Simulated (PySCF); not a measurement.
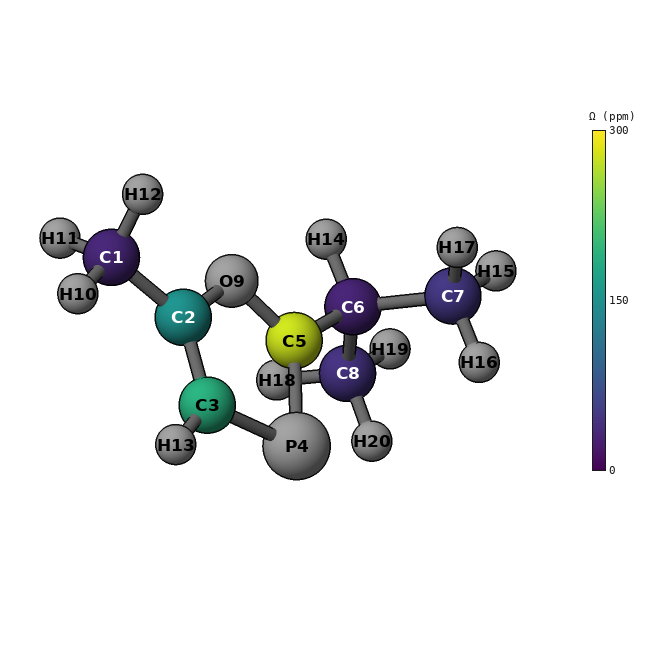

The C atoms are coloured by the span of their shielding tensor. The geometry was computed by an optimisation with GFN2-xTB. No frequency run is at hand to confirm it as a minimum. Method: GIAO PBE0/pcSseg-1 NMR shielding, non-relativistic, gas phase (PySCF 2.14.0). Principal shieldings σ11 ≤ σ22 ≤ σ33, span Ω = σ33 − σ11, skew κ = 3(σiso − σ22)/Ω.

### Which C atom has the most anisotropic shielding?

C5, with a span of 276 ppm.

Give the shielding tensors of the C atoms.

```
atom     σ11    σ22    σ33   σiso      Ω      κ
  C1   156.9  157.8  190.1  168.3   33.2   0.94
  C2   −59.6   45.9   92.5   26.2  152.1  −0.39
  C3   −41.2   68.9  149.4   59.1  190.6  −0.15
  C5  −198.0   14.7   77.9  −35.1  275.9  −0.54
  C6   133.9  147.7  165.0  148.9   31.1   0.11
  C7   133.2  149.6  181.7  154.8   48.5   0.32
  C8   136.0  152.6  181.4  156.7   45.3   0.27
```

Shieldings and span in ppm.

The geometry is semi-empirical. Around P such bond lengths and angles can be off by a tenth of an ångström or more and by several degrees, and values that hang on the shape move with them.

Run time: the PBE0/pcSseg-1 NMR shielding run behind this (20 atoms in its input) took 41 s of wall time on one thread of Arm Neoverse V1, with a peak memory of 1 GiB. The host was shared with other jobs.
